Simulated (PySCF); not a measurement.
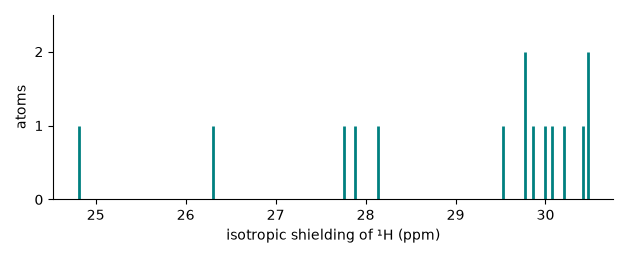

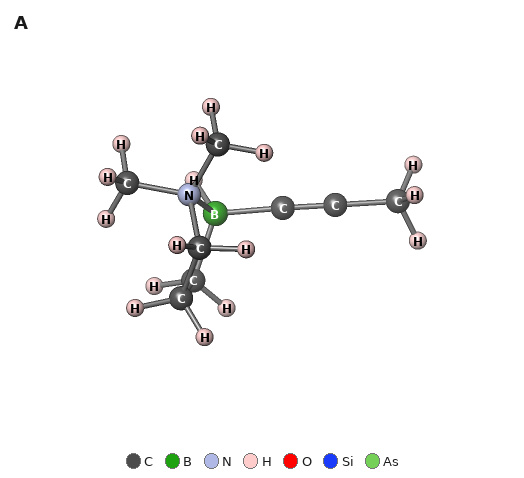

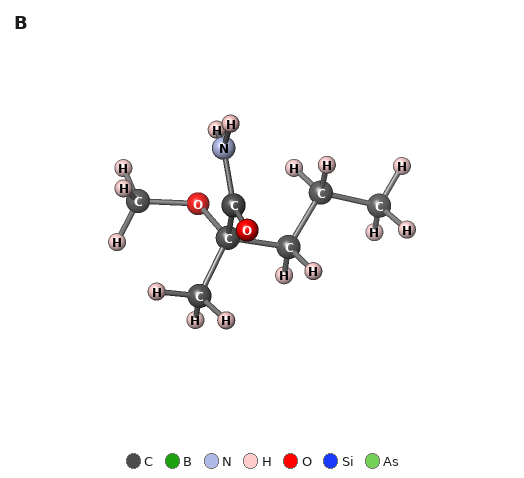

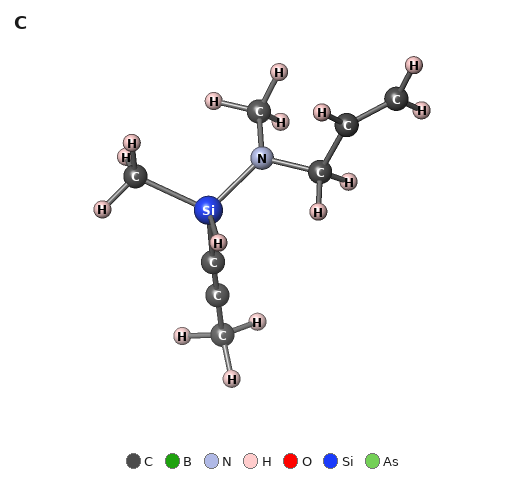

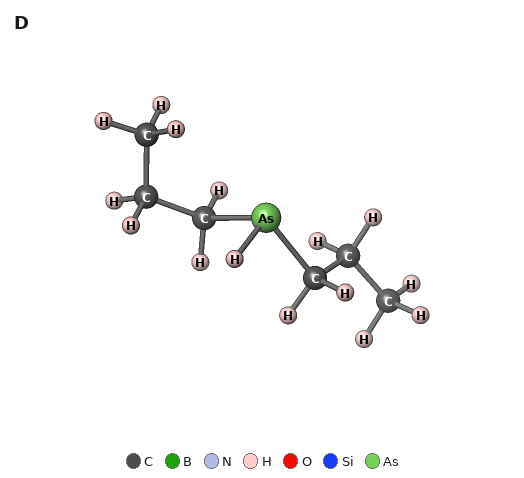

The sticks are computed shieldings of one of the molecules, for one fixed geometry (PBE0-D3(BJ)/def2-SVP) without averaging over rotations. Low shielding means a high chemical shift. Method: GIAO PBE0/pcSseg-1 NMR shielding, non-relativistic, IEF-PCM tetrahydrofuran (PySCF 2.14.0).

Question: Which molecule gives this pattern?

Answer: B, `CCC[C@](C)(OC)C(N)=O`. Its 15 H atoms give lines at 24.81, 26.31, 27.76, 27.88, 28.14, 29.52, 29.77 (2 atoms), 29.86, 29.99, 30.07, 30.21, 30.42, 30.47 (2 atoms) ppm.

Cost: 4 timed runs behind this (PBE0/pcSseg-1 NMR shielding; inputs of 22 to 26 atoms) took 88 s to 1.7 min of wall time each, on one thread (processor not recorded).
